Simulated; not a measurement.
The francium ion Fr⁺ in the configuration [Rn]. The calculation used the in-house radial solver at this level: scalar-relativistic Kohn-Sham, PBE, spin-polarised, spherical densities, point nucleus.

```
Z 87
configuration [Rn] 7s0 5f0
relativity scalar-relativistic
functional pbe,pbe
spin polarised
nucleus point
c 137.035999084
```

Launched within a batch that task.json describes:
```bash
python run_ks.py task.json out
```

Wanted: the screened charge −r V(r) of the Kohn-Sham potential.

Close to the nucleus it reaches 86.7, near the nuclear charge 87. It falls through 44, midway between the nuclear and the ionic charge, at r = 0.15 bohr, and stands at 1.01 at the end of the plot (r = 15 bohr); the net charge is +1. The exact potential would level off one unit above the net charge.

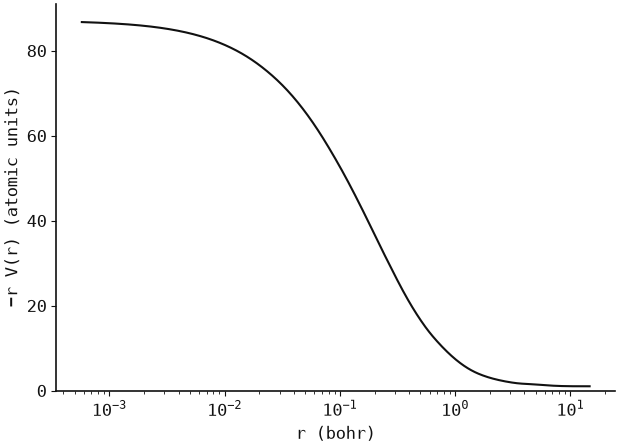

Time and hardware: the run behind this took 0.39 s of wall time on one thread (processor not recorded).
